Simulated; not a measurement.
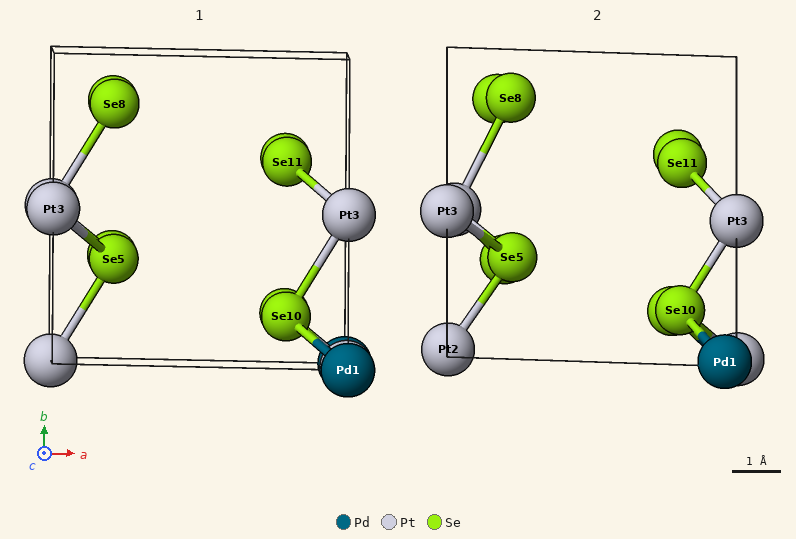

Two geometries of crystalline PdPt₃Se₈ (a generated structure, set up in P1) (coarse preliminary run), drawn at one scale. One is the start of a relaxation, the other its converged end. The picture is a ball-and-stick view of the cell of the calculation, reduced to other axes, seen along the c axis. Lengths and directions refer to the drawn axes.

Method: DFT PBE, scalar-relativistic, plane waves, PAW. (plane-wave cutoff 420 eV; k-point mesh 2 × 3 × 3; occupations gaussian; smearing width 0.1 eV; no spin polarisation; cell and atoms relaxed; force threshold 0.025 eV/Å; at most 60 steps)

Which one is relaxed?

Answer. Structure 1 is the relaxed one. The energy falls by 2.982 eV per cell of the calculation in 3 accepted moves (4 points after the start). The largest force component goes from 5.4 to 0.014 eV/Å. The pressure goes from 6.27 to −0.06 GPa. The SCF was repeated once at an unchanged geometry on a basis and grid sized afresh for the cell, which shifted the energy by 0.5 meV per cell of the calculation at most. The Pd atom moves most relative to the cell: 0.28 Å along [3 −1 0]. By element the largest moves are Pd 0.28 Å, Pt 0.27 Å, Se 0.23 Å. The volume changes by +1.5 %, with a 6.129 → 6.257 Å (+2.1 %), b 7.426 → 7.505 Å (+1.1 %), c 7.493 → 7.505 Å (+0.2 %), α 118.1° → 120.0°, β 90.3° → 89.2°, γ 91.6° → 90.9°. Near-neighbour distances that change, for instance: Se–Se 3.068 → 3.391 Å, Pt–Se 2.239 → 2.528 Å, Pd–Se 2.249 → 2.536 Å, Pt–Se 2.262 → 2.531 Å. Bond angles that change, for instance: Se–Pd–Se 164.1° → 180.0°, Pt–Se–Pt 111.6° → 95.9°, Se–Pt–Se 69.4° → 84.2°. The space group (tolerance 0.01 Å) goes from P1 (No. 1) to C2/m (No. 12).

Limits of the set-up: layers or molecules are held without a dispersion correction, so their spacing is unreliable.

Cost: the PBE cell relaxation behind this (12 atoms in its input) took 80 s of wall time on 4 threads of Intel Xeon Platinum 8259CL (Skylake/Cascade Lake), with a peak memory of 1.2 GiB. Launch command: `dft run input.yaml --threads 4 --pin off --max-ram 8192MiB --backend cpu --events-out ev --progress --plain --runs-dir out`. The host was shared, and the program was a development build.
